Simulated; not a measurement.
# Distances in 64SiO₂–25B₂O₃–6MgO–6Na₂O (mol %) glass

A 64SiO₂–25B₂O₃–6MgO–6Na₂O (mol %) glass at 2.35 g/cm³. The cell comes from a melt at 3000 K, run with Guillot and Sator's pair potential (2007) with the boron terms of Wang and co-workers (2018) and cooled to 300 K at 50 K/ps. After that the atoms were relaxed with PBE in the fixed cell. g(r) compares the number of pairs at each distance with that of a uniform spread of atoms; distances are smeared by 0.09 Å. Other pairs aren't drawn.

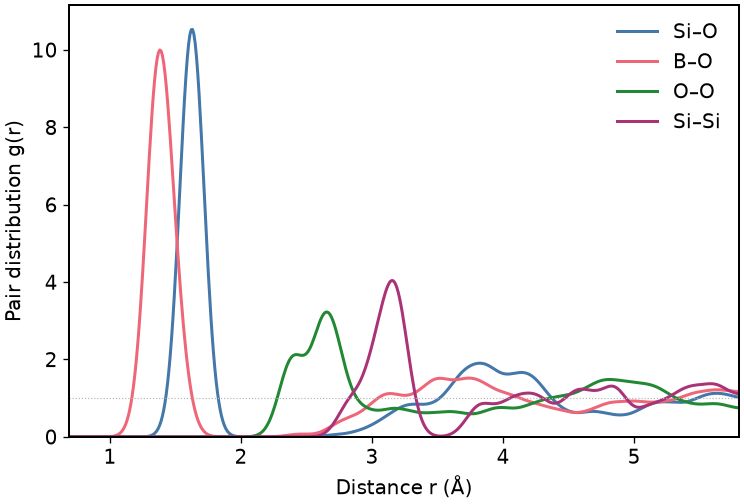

The Si–O bonds average 1.64 Å, with a spread of 0.02 Å, and no Si–O pair lies between 1.70 and 2.71 Å, so neighbours can be counted without a choice of cutoff: every Si atom has four. The B–O bonds average 1.41 Å, with a spread of 0.06 Å, and no B–O pair lies between 1.55 and 2.44 Å, so neighbours can be counted without a choice of cutoff: 3.22 for each B atom on average. Beyond 5.8 Å, half the width of the box, the cell's own copies would show.

Values given without a source come from calculations.

Cost of the run (relaxation of atoms, PBE, Na4Mg2Si23B18O77, 124 atoms, k-mesh 1×1×1, cutoff 420 eV): 6.6 min of wall time on 4 threads of Arm Neoverse V1, shared host.
